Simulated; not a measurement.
# CH6BClFN: two geometries relaxed, part 3 of 3

Are the two ends of the reaction (ligand exchange) separate minima, and which lies lower? Each is relaxed from a guess. Meant to form: B1–N5, H11–F2; to break: B1–F2, H11–N5. The start is a guess near the saddle point, from which both ends are pulled out.

RHF/cc-pVDZ. The steps go on from the part before.

## 13. Frames and traces

The trajectory, every 11 steps (energies from step 0):

| time (fs) | T (K) | potential energy change (meV/atom) | total energy change (meV/atom) | B1–N5 (Å) | H11–F2 (Å) |
| --- | --- | --- | --- | --- | --- |
| 0.0 | 300 | 0.0 | 0.00 | 1.51 | 1.10 |
| 5.5 | 238 | 6.6 | 0.04 | 1.47 | 0.98 |
| 11.0 | 388 | -9.3 | 0.00 | 1.47 | 0.95 |
| 16.5 | 468 | -17.7 | 0.08 | 1.45 | 0.89 |
| 22.0 | 622 | -34.0 | 0.02 | 1.40 | 0.91 |
| 27.5 | 768 | -49.4 | 0.08 | 1.38 | 0.93 |
| 33.0 | 889 | -62.2 | 0.05 | 1.39 | 0.89 |
| 38.5 | 986 | -72.5 | 0.07 | 1.39 | 0.89 |
| 44.0 | 1017 | -75.8 | 0.07 | 1.37 | 0.92 |
| 49.5 | 995 | -73.5 | 0.07 | 1.39 | 0.92 |
| 55.0 | 1007 | -74.7 | 0.05 | 1.41 | 0.89 |
| 60.5 | 959 | -69.7 | 0.03 | 1.40 | 0.89 |
| 66.0 | 911 | -64.5 | 0.05 | 1.37 | 0.93 |
| 71.5 | 933 | -67.0 | 0.00 | 1.39 | 0.91 |
| 77.0 | 916 | -65.1 | 0.07 | 1.42 | 0.89 |
| 82.5 | 995 | -73.5 | -0.02 | 1.39 | 0.91 |
| 88.0 | 907 | -64.1 | 0.08 | 1.36 | 0.93 |
| 93.5 | 965 | -70.4 | 0.00 | 1.38 | 0.90 |
| 99.0 | 949 | -68.5 | 0.07 | 1.39 | 0.89 |
| 100.0 | 944 | -68.1 | 0.07 | 1.39 | 0.89 |

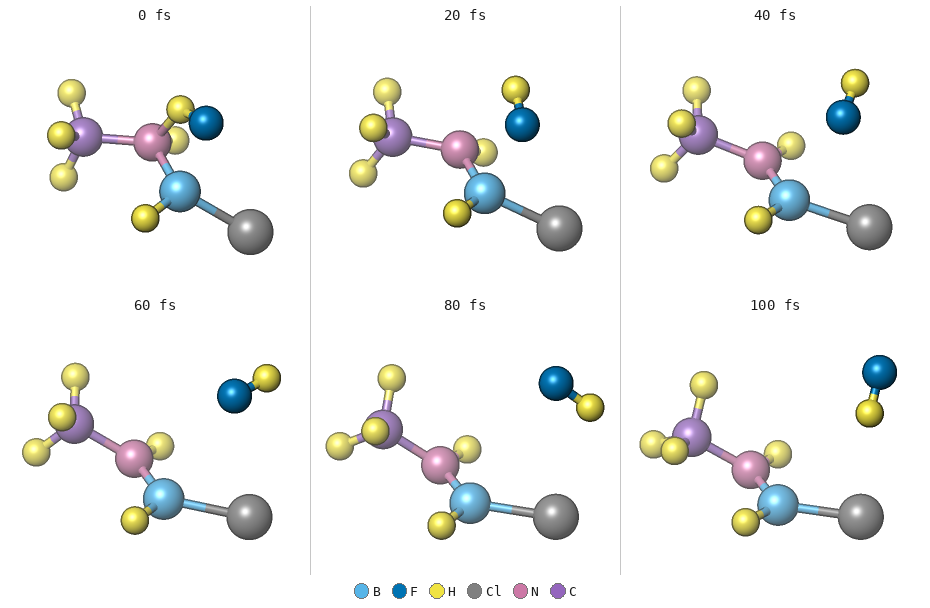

The system at six times, viewed from a free direction. Sticks join atoms within a bonding distance in each frame.

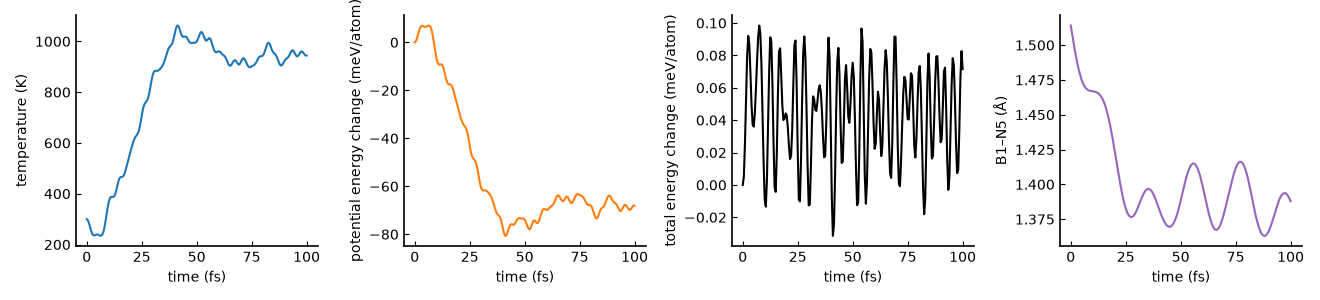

Traces against time; each panel has its own scale.

## 14. Dynamics from the top

It starts at the highest inner image of the first converged band: 200 steps of 0.5 fs at constant energy, with velocities drawn for 100 K.

input.yaml reads:

```yaml
crystal:
  periodic: [false, false, false]
  atoms:
    - { symbol: B, position_ang: [-0.019863, -0.305898, 0.236115] }
    - { symbol: F, position_ang: [-1.245886, 0.436831, 1.31505] }
    - { symbol: H, position_ang: [1.000199, 0.202747, 0.566534] }
    - { symbol: Cl, position_ang: [-0.595259, -0.067673, -1.452126] }
    - { symbol: "N", position_ang: [-0.444502, -1.595729, 0.905841] }
    - { symbol: H, position_ang: [-0.94878, -2.213329, 0.29421] }
    - { symbol: C, position_ang: [0.500696, -2.317677, 1.758093] }
    - { symbol: H, position_ang: [-0.023892, -3.082208, 2.330292] }
    - { symbol: H, position_ang: [1.28796, -2.794236, 1.17185] }
    - { symbol: H, position_ang: [0.961794, -1.621327, 2.455695] }
    - { symbol: H, position_ang: [-1.191165, -0.656702, 1.448348] }
basis:
  gaussian: { orbitals: cc-pVDZ }
hamiltonian:
  xc: hf
md:
  timestep: 0.5
  n_steps: 200
  ensemble: nve
  temperature: 100.0
  initial_velocities: maxwell_boltzmann
  seed: 10079
```

Started as:

```console
$ dft run input.yaml --threads 2 --pin off --max-ram 3072MiB --backend cpu --events-out ev --progress --plain --runs-dir out
```

The program printed (excerpt; [...] marks lines left out):

```text
Warning: RAYON_NUM_THREADS=2 ignored (pool sized by the plan → 2); use --threads N
[...]
Functional definition: HF
[...]
1124 factors; integrals over basis functions are off by at most 3.2e-4 eV
[...]
mean field -18489.95599605 eV, -679.4933499125 hartree, gradient 3.1e-5 eV, S^2 0.000000; 0 other end points of the search recorded, 0 dependent functions left out
[...]
reference -18489.95599605 eV, -679.4933499125 hartree; 25, 25 occupied and 79, 79 virtual orbitals, 1124 factors
[...]
md step    75: t =    37.50 fs  T =   742.5 K  F+E_penalty+E_count = -18490.70305085 eV  E_kin = 0.863825 eV  conserved = -18489.83922538 eV  (34 SCF iters)
[...]
md step    98: t =    49.00 fs  T =   832.4 K  F+E_penalty+E_count = -18490.80789837 eV  E_kin = 0.968410 eV  conserved = -18489.83948826 eV  (35 SCF iters)
md step    99: t =    49.50 fs  T =   837.0 K  F+E_penalty+E_count = -18490.81327753 eV  E_kin = 0.973660 eV  conserved = -18489.83961780 eV  (34 SCF iters)
```

## 15. The output, continued: dynamics from the highest image of the converged band

Output, continued (excerpt; [...] marks lines left out):

```text
md step   100: t =    50.00 fs  T =   838.4 K  F+E_penalty+E_count = -18490.81490125 eV  E_kin = 0.975327 eV  conserved = -18489.83957463 eV  (35 SCF iters)
[...]
md step   125: t =    62.50 fs  T =   813.0 K  F+E_penalty+E_count = -18490.78472277 eV  E_kin = 0.945776 eV  conserved = -18489.83894718 eV  (34 SCF iters)
[...]
Atom 7 at    -0.415853    -2.557143     2.213580 Å, force    -0.252263    -0.488394     0.206759 eV/Å
Atom 8 at     1.001359    -3.559948     1.707177 Å, force    -0.239112    -0.082904     0.071564 eV/Å
Atom 9 at     1.151898    -1.882361     2.227799 Å, force     0.302748     0.099786    -0.328620 eV/Å
Atom 10 at    -2.071801     1.870590     1.175729 Å, force    -0.100433    -0.516146     1.681050 eV/Å
Dipole moment:     0.093292    -0.319309     0.116504 e Å
```

Wall time 4.9 min (2 threads of Arm Neoverse V1, shared host); peak memory 0.21 GiB.

## 16. Frames and traces

One step in 8; energies are changes from step 0:

| time (fs) | T (K) | potential energy change (meV/atom) | total energy change (meV/atom) | B1–N5 (Å) | H11–F2 (Å) |
| --- | --- | --- | --- | --- | --- |
| 0.0 | 100 | 0.0 | 0.00 | 1.51 | 1.10 |
| 4.0 | 57 | 4.6 | 0.03 | 1.52 | 1.09 |
| 8.0 | 79 | 2.2 | 0.03 | 1.52 | 1.02 |
| 12.0 | 115 | -1.6 | 0.04 | 1.51 | 0.94 |
| 16.0 | 157 | -5.9 | 0.07 | 1.48 | 0.97 |
| 20.0 | 278 | -18.8 | 0.04 | 1.45 | 0.91 |
| 24.0 | 369 | -28.4 | 0.06 | 1.43 | 0.93 |
| 28.0 | 501 | -42.4 | 0.05 | 1.43 | 0.89 |
| 32.0 | 639 | -56.9 | 0.04 | 1.42 | 0.93 |
| 36.0 | 711 | -64.6 | 0.05 | 1.40 | 0.88 |
| 40.0 | 799 | -73.9 | 0.04 | 1.39 | 0.93 |
| 44.0 | 826 | -76.7 | 0.04 | 1.39 | 0.88 |
| 48.0 | 821 | -76.2 | 0.04 | 1.39 | 0.93 |
| 52.0 | 850 | -79.3 | 0.02 | 1.39 | 0.88 |
| 56.0 | 823 | -76.5 | 0.03 | 1.39 | 0.92 |
| 60.0 | 823 | -76.5 | 0.02 | 1.38 | 0.89 |
| 64.0 | 816 | -75.7 | 0.01 | 1.39 | 0.92 |
| 68.0 | 786 | -72.5 | 0.01 | 1.39 | 0.90 |
| 72.0 | 787 | -72.7 | 0.01 | 1.39 | 0.91 |
| 76.0 | 756 | -69.4 | 0.02 | 1.38 | 0.91 |
| 80.0 | 748 | -68.5 | 0.01 | 1.38 | 0.90 |
| 84.0 | 756 | -69.4 | 0.01 | 1.39 | 0.92 |
| 88.0 | 745 | -68.2 | 0.01 | 1.40 | 0.89 |
| 92.0 | 749 | -68.7 | 0.02 | 1.39 | 0.93 |
| 96.0 | 755 | -69.3 | 0.02 | 1.38 | 0.89 |
| 100.0 | 730 | -66.6 | 0.04 | 1.37 | 0.93 |

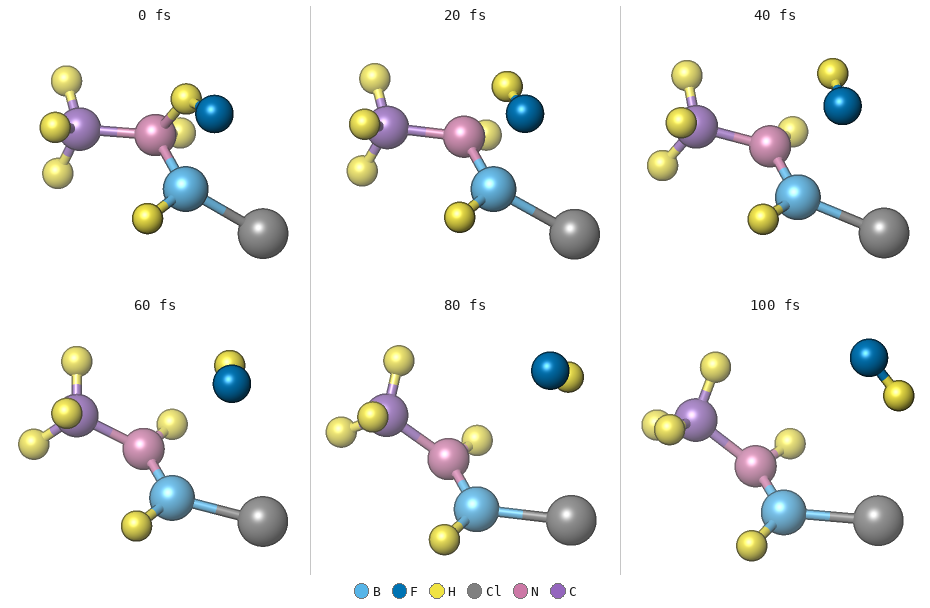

Six frames of the run, seen from a free direction. Sticks join atoms within a bonding distance in each frame.

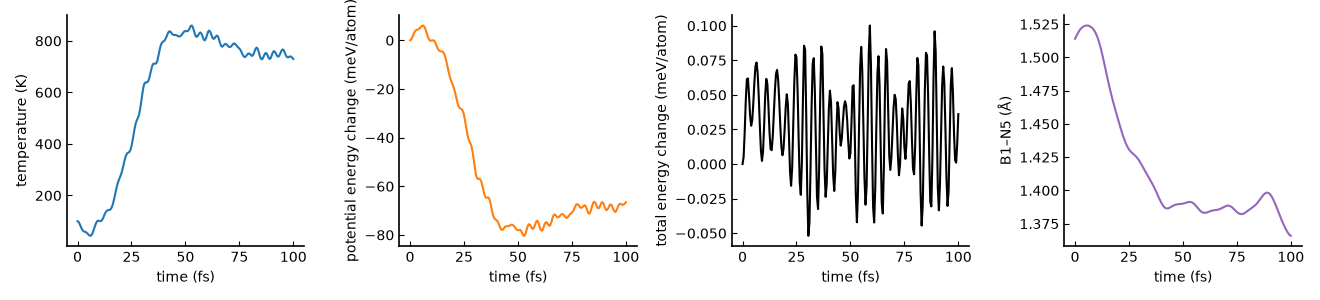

Traces against time; each panel has its own scale.

## 17. Summary of results

This closing draws on all 3 parts.

| quantity | value |
| --- | --- |
| end A | 15 moves, 0.895 eV lower |
| end B | 20 moves, 0.257 eV lower |
| largest difference between the ends | 2.40 Å |
| end B relative to end A | +0.966 eV |

What this shows: The ends are distinct, with B 0.97 eV above A. By distance, end A alone has B1–F2, N5–H11 and end B alone has F2–H11.
